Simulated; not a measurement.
# linear Si chain: one bond drawn out

How fast does the current decay across a gap in a linear Si chain?

Calculated with an electronic-structure code; DFT revPBE, plane waves, PAW; relaxation of a chain's period, in the first sound run; inputs show where later runs differ.

## (1) Set-up

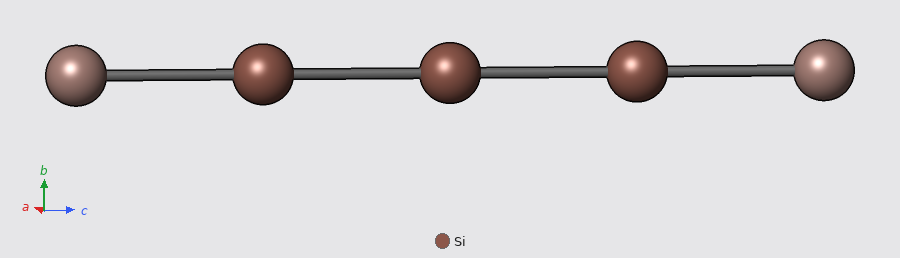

Start, viewed from the side, with the c axis across the page; silicon brown. 1×1×2 cells are drawn. Some periodic images of atoms are drawn too.

The cell holds 1 atom: 1 Si. Its edges and angles: a = 7.500 Å, b = 7.500 Å, c = 2.065 Å, α = 90.0°, β = 90.0°, γ = 90.0°. Vacuum lies along a and b. The structure's axis is c.

## (2) The relaxed wire

Band widths follow the bond lengths, so the chain is relaxed first. The atoms and the third cell vector are free; the box across stays fixed as vacuum. Moments are seeded so that a magnetic state can form if it lies lower. A Fermi-Dirac smearing is set since the result may be a metal. The pressure printed is a third of the stress's trace over the whole box, vacuum included; only the stress along the axis is relaxed.

File input.yaml:

```yaml
crystal:
  lattice:
    - [7.5, 0.0, 0.0]
    - [0.0, 7.5, 0.0]
    - [0.0, 0.0, 2.0646]
  atoms:
    - { symbol: Si, position: [0.5, 0.5, 0.0], spin: 0.3 }
magnetization:
  spin_polarized: true
kpoints:
  mp_grid: { grid: [1, 1, 39] }
scf:
  occupations: { method: fermi_dirac, width: 0.05 }
hamiltonian:
  xc: revpbe
relax:
  cell: { fix: [a, b, alpha, beta, gamma] }
  max_steps: 60
```

The run is started by

```console
dft run input.yaml --threads 4 --pin off --max-ram 8192MiB --backend cpu --events-out ev --progress --plain --runs-dir out
```

Numbers of over 12 decimals in the logs are rounded to 6 here.

The program printed:

```text
Engine: dft, aarch64-unknown-linux-gnu
Pseudopotentials: kind: paw
Pseudopotential: Si, paw, valence charge 4, recommended cutoff 420 eV (normal), Si.paw
Functional definition: revPBE
  parameter kappa = 1.245
  parameter beta = 0.066725
  exchange = pbe_x(kappa = kappa, mu = beta*pi^2/3)
  correlation = pbe_c(beta = beta)
Crystal: 1 atoms, lattice volume = 116.134 Å³
Basis set: ecut = 420 eV, 2279 PW (Γ), exchange–correlation on 108×108×30 points (8 copies of the dense FFT grid, shifted against one another)
Bands: 7, of which v1, the nominal top of the filled ones, is band 2 counted from 1 (1 counted from 0)
Symmetry: 16 space group operations
Space group: P4/mmm (ITA 123), of the structure as read, at distance tolerance 4.9e-5 Å
Magnetic group: BNS 123.339 (UNI 999), of the structure as read, at distance tolerance 4.9e-5 Å
k-points: 20 of 39
Non-local potential: Si, projectors of the file, l = 0: 2, l = 1: 2, l = 2: 2
PAW form: soft (Blöchl's): semilocal exchange-correlation on the pseudo side does not see the compensation charge
PAW frozen core: Si, regenerated for the run's functional, and the local potential with it (the file was generated under x = pbe(κ = 0.804, μ = 0.219515), c = pbe(β = 0.066725))
PAW one-centre angular grid: Si, 110 points (default); XC on 64 Gauss nodes
Initial density: superposition of atomic densities (neutral atoms: chi_scale 0, normalization atom)
Starting moments: Σ|m| = 0.3 μB on 1 of 1 site
Initial wavefunctions: pseudopotential atomic-orbital guess
Functional: x = revpbe(κ = 1.245, μ = 0.219515), c = pbe(β = 0.066725)
SCF iter   1: F=—  HF=-636.206184 eV  |F-HF|=—  |Δ(HF+E_count)|=         —  Δρ=1.08e-2 (↑8.53e-3 ↓1.08e-2)  dr2=5.23e-1  dr2_m=4.85e-3  M=0.114 μB ∫|m|=0.115 μB  β_m=0.30  ethr=3.10e-3  ⟨swp⟩=6.5  Hψ=3089  notcnv=0
preconditioner: auto → LDOS  [metal: Δε(μ)=0.034 eV  Ē_g=8.949 eV  σ=0.050 eV  W_gap=0.17  n_scr=8 (ndim 8)  ℏωp=5.9 eV  f_vac=0.507  D(μ)=1.18/eV (n_scr^D=8)]
spin=Collinear: LDOS preconditioning applied to the charge; magnetization (m = ρ↑ − ρ↓) channel mixes plain (no charge-response kernel on spin).
SCF iter   2: F=—  HF=-636.097378 eV  |F-HF|=—  |Δ(HF+E_count)|=   1.09e-1  Δρ=7.25e-3 (↑5.48e-3 ↓7.25e-3)  dr2=2.37e-1  dr2_m=3.44e-3  M=0.085 μB ∫|m|=0.085 μB  β_m=0.30  ethr=3.10e-3  ⟨swp⟩=1.9  Hψ=707  notcnv=0  defer=13
SCF iter   3: F=—  HF=-636.008299 eV  |F-HF|=—  |Δ(HF+E_count)|=   8.91e-2  Δρ=2.10e-3 (↑2.10e-3 ↓1.90e-3)  dr2=7.05e-3  dr2_m=2.19e-3  M=0.064 μB ∫|m|=0.065 μB  β_m=0.30  ethr=3.10e-3  ⟨swp⟩=2.5  Hψ=525  notcnv=0  defer=13
SCF iter   4: F=—  HF=-636.014449 eV  |F-HF|=—  |Δ(HF+E_count)|=   6.15e-3  Δρ=1.49e-3 (↑1.05e-3 ↓1.49e-3)  dr2=3.44e-3  dr2_m=1.29e-3  M=0.055 μB ∫|m|=0.056 μB  β_m=0.30  ethr=1.76e-4  ⟨swp⟩=2.9  Hψ=512  notcnv=0  defer=20
SCF iter   5: F=—  HF=-636.018071 eV  |F-HF|=—  |Δ(HF+E_count)|=   3.62e-3  Δρ=8.73e-4 (↑8.48e-4 ↓8.73e-4)  dr2=1.09e-4  dr2_m=7.60e-4  M=0.048 μB ∫|m|=0.049 μB  β_m=0.30  ethr=8.59e-5  ⟨swp⟩=2.5  Hψ=496  notcnv=0  defer=20
SCF iter   6: F=—  HF=-636.018832 eV  |F-HF|=—  |Δ(HF+E_count)|=   7.61e-4  Δρ=6.95e-4 (↑6.21e-4 ↓6.95e-4)  dr2=4.31e-5  dr2_m=4.58e-4  M=0.042 μB ∫|m|=0.043 μB  β_m=0.30  ethr=2.73e-6  ⟨swp⟩=2.4  Hψ=402  notcnv=0  defer=20
SCF iter   7: F=—  HF=-636.019275 eV  |F-HF|=—  |Δ(HF+E_count)|=   4.43e-4  Δρ=5.19e-4 (↑5.11e-4 ↓5.19e-4)  dr2=4.83e-7  dr2_m=2.83e-4  M=0.037 μB ∫|m|=0.039 μB  β_m=0.30  ethr=1.08e-6  ⟨swp⟩=2.2  Hψ=487  notcnv=0  defer=20
Mixer restart at iter 7: flushing history
spin-set hold released at iteration 7 (site moments contracting): the magnetisation degrees of freedom join the quasi-Newton model from the next iteration; the mixer history was flushed
SCF iter   8: F=—  HF=-636.019551 eV  |F-HF|=—  |Δ(HF+E_count)|=   2.76e-4  Δρ=4.12e-4 (↑4.07e-4 ↓4.12e-4)  dr2=2.29e-7  dr2_m=1.79e-4  M=0.033 μB ∫|m|=0.035 μB  β_m=0.57  ethr=1.21e-8  ⟨swp⟩=2.5  Hψ=388  notcnv=0  defer=20
SCF iter   9: F=—  HF=-636.020073 eV  |F-HF|=—  |Δ(HF+E_count)|=   5.22e-4  Δρ=1.29e-4 (↑1.29e-4 ↓1.28e-4)  dr2=2.21e-9  dr2_m=1.75e-5  M=0.018 μB ∫|m|=0.020 μB  β_m=0.82  ethr=5.72e-9  ⟨swp⟩=4.0  Hψ=651  notcnv=0  defer=20
SCF iter  10: F=—  HF=-636.020222 eV  |F-HF|=—  |Δ(HF+E_count)|=   1.49e-4  Δρ=4.63e-5 (↑4.58e-5 ↓4.63e-5)  dr2=7.39e-9  dr2_m=2.26e-6  M=0.007 μB ∫|m|=0.007 μB  β_m=0.91  ethr=5.54e-11  ⟨swp⟩=5.5  Hψ=628  notcnv=0  defer=20
SCF iter  11: F=—  HF=-636.020241 eV  |F-HF|=—  |Δ(HF+E_count)|=   1.89e-5  Δρ=1.31e-6 (↑1.31e-6 ↓1.26e-6)  dr2=1.02e-10  dr2_m=1.64e-9  M=0.000 μB ∫|m|=0.000 μB  β_m=0.96  ethr=5.54e-11  ⟨swp⟩=6.4  Hψ=853  notcnv=0
SCF iter  12: F=—  HF=-636.020241 eV  |F-HF|=—  |Δ(HF+E_count)|=   1.11e-8  Δρ=2.48e-7 (↑2.38e-7 ↓2.48e-7)  dr2=2.35e-12  dr2_m=6.25e-11  M=0.000 μB ∫|m|=0.000 μB  β_m=0.98  ethr=2.55e-12  ⟨swp⟩=3.7  Hψ=608  notcnv=0
SCF iter  13: F=-636.020241 eV  HF=-636.020241 eV  |F-HF|=2.61e-12  |Δ(HF+E_count)|=  4.26e-10  Δρ=2.43e-8 (↑2.43e-8 ↓1.55e-8)  dr2=1.49e-13  dr2_m=3.97e-13  M=0.000 μB ∫|m|=0.000 μB  ethr=1.00e-12  ⟨swp⟩=3.0  Hψ=558  notcnv=0
WARN: the starting moments were not kept: the SCF closed with an absolute magnetisation of 1.5e-6 μB, where they sum to 0.3 μB in size (1 site). That is at most 0.1 of that sum. Measured as dr2_m measures the in/out step, that magnetisation stands 4.6e-13 eV from none, at or under the dr2_threshold of 1.0e-7 eV: it is no larger than a step whose dr2_m would equal this threshold. The system may hold no moment; this SC [...]
SCF 1 converged in 13 iterations: F = -636.020241 eV  dr2 = 1.49e-13
  greatest PAW one-centre occupation: 0.641 electrons in one spin orbital (limit 2), on the Si atom at site 0 (counted from 0), in its partial waves of l = 0
relax step   1: F+E_penalty+E_count = -636.02024062 eV  Δ(F+E_penalty+E_count) = +0.000e0 eV  max|allowed force component| = 0.000e0 eV/Å  Δτ_max = 0.0000 Å  P = +1.183 GPa  Ω = 116.134 Å³  fix = [a, b, alpha, beta, gamma]  reactions: a +0.158, b +0.158 GPa  (13 SCF iters, dr2 threshold 1.00e-7 eV, accepted)
Crystal: 1 atoms, lattice volume = 118.740 Å³
Basis set: ecut = 420 eV, 2335 PW (Γ), exchange–correlation on 108×108×30 points (8 copies of the dense FFT grid, shifted against one another)
Initial density: handed on by an earlier stage of this run
Starting moments: Σ|m| = 0.3 μB on 1 of 1 site; this step starts from the density that it was given
Initial wavefunctions: those handed on with the density
iter 1 solved again at ethr=1.55e-4 eV; its pass at ethr=3.10e-3 eV (dr2=6.18e-3 eV) is discarded
[...]
SCF iter   8: F=-636.116171 eV  HF=-636.116171 eV  |F-HF|=3.64e-12  |Δ(HF+E_count)|=   1.36e-9  Δρ=6.81e-8 (↑6.81e-8 ↓3.26e-8)  dr2=1.83e-11  dr2_m=1.26e-12  M=-0.000 μB ∫|m|=0.000 μB  ethr=1.00e-12  ⟨swp⟩=1.0  Hψ=851  notcnv=0
the starting moments were not kept: the SCF closed with an absolute magnetisation of 3.0e-6 μB, where they sum to 0.3 μB in size (1 site). That is at most 0.1 of that sum. Measured as dr2_m measures the in/out step, that magnetisation stands 1.7e-12 eV from none, at or under the dr2_threshold of 1.0e-7 eV: it is no larger than a step whose dr2_m would equal this threshold.
SCF 3 converged in 8 iterations: F = -636.116171 eV  dr2 = 1.83e-11
  greatest PAW one-centre occupation: 0.683 electrons in one spin orbital (limit 2), on the Si atom at site 0 (counted from 0), in its partial waves of l = 0
relax step   3: F+E_penalty+E_count = -636.11617079 eV  Δ(F+E_penalty+E_count) = -5.117e-2 eV  max|allowed force component| = 0.000e0 eV/Å  Δτ_max = 0.0000 Å  P = +0.202 GPa  Ω = 124.401 Å³  energy of the carried Pulay correction = -1.283e-4 eV  fix = [a, b, alpha, beta, gamma]  reactions: a +0.153, b +0.153 GPa  (8 SCF iters, dr2 threshold 1.00e-7 eV, accepted)
[...]
relax step   4: F+E_penalty+E_count = -636.11738833 eV  Δ(F+E_penalty+E_count) = -1.218e-3 eV  max|allowed force component| = 0.000e0 eV/Å  Δτ_max = 0.0000 Å  P = +0.162 GPa  Ω = 125.229 Å³  energy of the carried Pulay correction = -1.404e-4 eV  fix = [a, b, alpha, beta, gamma]  reactions: a +0.153, b +0.153 GPa  (8 SCF iters, dr2 threshold 1.00e-7 eV, accepted)
[...]
relax step   5: F+E_penalty+E_count = -636.11725258 eV  Δ(F+E_penalty+E_count) = +1.357e-4 eV  max|allowed force component| = 0.000e0 eV/Å  Δτ_max = 0.0000 Å  P = -0.001 GPa  Ω = 126.476 Å³  energy of the carried Pulay correction = -1.585e-4 eV  fix = [a, b, alpha, beta, gamma]  (8 SCF iters, dr2 threshold 8.14e-8 eV, rejected (line search))
[...]
relax step   6: F+E_penalty+E_count = -636.11780137 eV  Δ(F+E_penalty+E_count) = -4.130e-4 eV  max|allowed force component| = 0.000e0 eV/Å  Δτ_max = 0.0000 Å  P = +0.105 GPa  Ω = 125.852 Å³  energy of the carried Pulay correction = -1.495e-4 eV  fix = [a, b, alpha, beta, gamma]  reactions: a +0.152, b +0.152 GPa  (7 SCF iters, accepted)
Initial wavefunctions: pseudopotential atomic-orbital guess (no wavefunctions were taken with the density)
iter 1 solved again at ethr=1.94e-6 eV; its pass at ethr=3.10e-3 eV (dr2=7.74e-5 eV) is discarded
SCF iter   1: F=—  HF=-636.118384 eV  |F-HF|=—  |Δ(HF+E_count)|=         —  Δρ=2.62e-5 (↑2.62e-5 ↓2.62e-5)  dr2=3.05e-7  dr2_m=1.58e-12  M=0.000 μB ∫|m|=0.000 μB  β_m=0.30  ethr=1.94e-6  ⟨swp⟩=2.6  Hψ=3760  notcnv=0
eigensolver tolerance schedule: the retry pair's looser diagonalisation over-reported the residual by 252.61 of it (diagonalisation noise at 0.19 of the residual, at the tolerance the schedule requests for it); recorded, not acted on — ethr = c·dr2/N_el stays at c = 1.0e-1
preconditioner: auto → none  [insulator: Δε(μ)=0.306 eV  Ē_g=9.398 eV  σ=0.050 eV  W_gap=0.77  n_scr=8 (ndim 8)  ℏωp=6.6 eV  f_vac=0.562  D(μ)=0.88/eV (n_scr^D=4)  ε∞_Penn≈1.5]
SCF iter   2: F=—  HF=-636.118384 eV  |F-HF|=—  |Δ(HF+E_count)|=   1.59e-7  Δρ=1.85e-5 (↑1.85e-5 ↓1.85e-5)  dr2=1.53e-7  dr2_m=9.96e-13  M=0.000 μB ∫|m|=0.000 μB  β_m=0.65  ethr=7.63e-9  ⟨swp⟩=2.2  Hψ=361  notcnv=0
SCF iter   3: F=—  HF=-636.118386 eV  |F-HF|=—  |Δ(HF+E_count)|=   1.86e-6  Δρ=1.01e-6 (↑1.01e-6 ↓1.01e-6)  dr2=6.00e-9  dr2_m=1.38e-13  M=0.000 μB ∫|m|=0.000 μB  β_m=0.50  ethr=3.83e-9  ⟨swp⟩=2.0  Hψ=534  notcnv=0
SCF iter   4: F=—  HF=-636.118386 eV  |F-HF|=—  |Δ(HF+E_count)|=   1.18e-9  Δρ=6.24e-7 (↑6.17e-7 ↓6.24e-7)  dr2=2.07e-9  dr2_m=1.09e-13  M=0.000 μB ∫|m|=0.000 μB  β_m=0.75  ethr=1.50e-10  ⟨swp⟩=1.0  Hψ=280  notcnv=0
SCF iter   5: F=—  HF=-636.118386 eV  |F-HF|=—  |Δ(HF+E_count)|=  3.01e-10  Δρ=5.48e-8 (↑5.48e-8 ↓5.33e-8)  dr2=1.65e-11  dr2_m=3.06e-14  M=0.000 μB ∫|m|=0.000 μB  β_m=0.88  ethr=5.18e-11  ⟨swp⟩=2.0  Hψ=356  notcnv=0
SCF iter   6: F=-636.118388 eV  HF=-636.118388 eV  |F-HF|=3.16e-10  |Δ(HF+E_count)|=   1.77e-6  Δρ=2.85e-8 (↑2.85e-8 ↓2.76e-8)  dr2=7.60e-12  dr2_m=9.38e-15  M=0.000 μB ∫|m|=0.000 μB  ethr=1.00e-12  ⟨swp⟩=8.6  Hψ=1247  notcnv=0
the starting moments were not kept: the SCF closed with an absolute magnetisation of 2.7e-7 μB, where they sum to 0.3 μB in size (1 site). That is at most 0.1 of that sum. Measured as dr2_m measures the in/out step, that magnetisation stands 9.6e-15 eV from none, at or under the dr2_threshold of 1.0e-11 eV: it is no larger than a step whose dr2_m would equal this threshold.
SCF 7 converged in 6 iterations: F = -636.118388 eV  dr2 = 7.60e-12
relax step   7: F+E_penalty+E_count = -636.11838774 eV  Δ(F+E_penalty+E_count) = -5.864e-4 eV  max|allowed force component| = 0.000e0 eV/Å  Δτ_max = 0.0000 Å  P = +0.112 GPa  Ω = 125.852 Å³  fix = [a, b, alpha, beta, gamma]  reactions: a +0.154, b +0.154 GPa  stress off target by 2.80e-2 GPa on what of the cell is left free  SCF on the basis re-selected at this cell (its energy is not comparable with the rows above)  (6 SCF iters)
basis re-selected at this cell: Δ(F+E_penalty+E_count) = -5.864e-4 eV, ΔP = +0.007 GPa vs the last step (what re-selecting the basis moved, of the pressure what is left beyond the Pulay correction that the steps carried, after the strain that the cell walked since its last selection, with what the two solves' SCF thresholds leave and, on support functions, any second-order correction that the steps lacked; it is no measure of the basis error at this ecutwfc). This SCF's stress stands 2.80e-2 GPa from its target on what of the cell is left free (relax.cell.stress_tol is 5.00e-2 GPa) and its largest allowed force component is 0.00e0 eV/Å (relax.f_tol is 1.00e-2 eV/Å): [rest of the remark cut]
SCF converged after 6 iterations
Magnetization: 0.0000 μB (2.0000 up, 2.0000 down)
Absolute magnetization: 0.0000 μB (∫|ρ↑−ρ↓|, with the PAW one-centre terms)
Spin contamination: 0.0000 ħ² per cell (⟨S²⟩ above its minimum at these occupations)
Per-site moments (μB) at R_I (Å): [(7.792399706810674e-8, 0.922917)]
Free energy (F): -636.118388 eV
Harris-Foulkes:  -636.118388 eV  (|F-HF|=3.16e-10)
Internal energy: -636.111082 eV  (E = F + TS)
E sigma→0 (E₀):  -636.114735 eV
Entropy (-TS):   -0.007306 eV (-7.306 meV/atom)
Fermi energy:    -3.283145 eV
--- Per-component energies (eV) ---
  E_band       = -28.657057
  E_kinetic    = 36.839818
  E_local      = -171.965882  (includes V_loc(G=0)·N_el)
  E_nonlocal   = 25.994647
  E_hartree    = 62.905672
  E_xc         = -53.159269
  E_vxc        = -43.584555  (∫ρ·V_xc dr)
  E_paw        = -514.375382  (= ΣΔE_a)
  E_vpaw       = -1.752474  (= ΣTr[D̂ρ^β])
  E_aug_tail   = 0.000008  (compensation charges beyond the density's cutoff)
  E_ewald      = -22.331728
  E_core_change = -0.018965  (= ΣΔE_core)
  E_smearing   = -0.007306  (= −TS)
  E_closure    = -0.000000  (closes the sum)
  Σ components = -636.118388   (vs F -636.118388, Δ=0.00e0)
--- Forces (eV/Å), atoms counted from 1 ---
  atom   1  Si     0.00000000     0.00000000     0.00000000
  max |Σ_I F_I| component: 0.00e0 eV/Å
--- Stress (GPa, compression-positive) ---
        0.154326       0.000000       0.000000
        0.000000       0.154326       0.000000
        0.000000       0.000000       0.028028
  P = ⅓ Tr σ = 0.1122 GPa (1.122 kbar)
--- Relaxed structure (6 steps of the walk, 5 accepted, 1 SCFs on fresh bases) ---
  F+E_penalty+E_count = -636.11838774 eV   max|allowed force component| = 0.000e0 eV/Å   (the final SCF, on the basis selected at the relaxed cell)
  cell:  # Å, volume = 125.8524 Å³
    - [7.5, 0.0, 0.0]
    - [0.0, 7.5, 0.0]
    - [0.0, 0.0, 2.237376]
  atoms:
    - { symbol: Si, position: [0.5, 0.5, 0.0] }
```

Run time: 6.3 s. Hardware: 4 threads of Arm Neoverse V1, shared host; peak memory 0.35 GiB; 23 s of CPU time.

Relaxation path:

```csv
step,energy less that of the first step (eV),largest force component (eV/Å),pressure (GPa),volume (Å³)
1,0.0000,0.0000,1.18,116.13
2,-0.0448,0.0000,0.90,118.74
3,-0.0959,0.0000,0.20,124.40
4,-0.0971,0.0000,0.16,125.23
5,-0.0970,0.0000,0.00,126.48
6,-0.0976,0.0000,0.11,125.85
7*,-0.0981,0.0000,0.11,125.85
```

Relaxation steps marked * repeat the geometry before them on a plane-wave basis chosen anew for their cell, so energy and pressure can jump there. Relaxation step 5 was tried and not accepted.

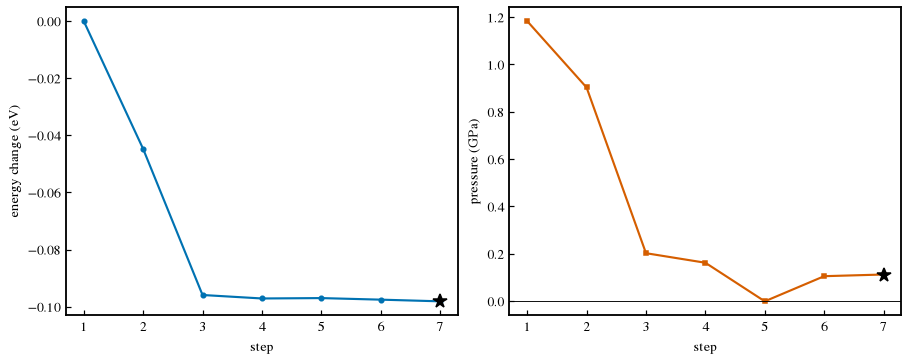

Energy and pressure along the relaxation. Stars mark steps on a basis chosen anew.

```csv
cell as run,before,after,change
c (Å),2.065,2.237,+8.4 %
```

The relaxed structure:

```xyz
1
Lattice="7.5000 0.0000 0.0000 0.0000 7.5000 0.0000 0.0000 0.0000 2.2374" Properties=species:S:1:pos:R:3
Si    3.7500    3.7500    0.0000
```

Numbers from this step:

| Property | Result |
| --- | --- |
| energy at zero smearing | -636.1147 eV |
| cell length along the wire | 2.237 Å |

The cell's length comes to 2.237 Å with no moment.

[end of part 1 of 4]

[Logs are printed without paths, hosts, clocks, repeated set-up lines and the standing remarks that a program may print on its own settings, such as how far it seeks lower states.]

[Hosts, paths, dates, database ids (printed as entryN), source tags and the programs' standing remarks are cut or masked in the printed files.]
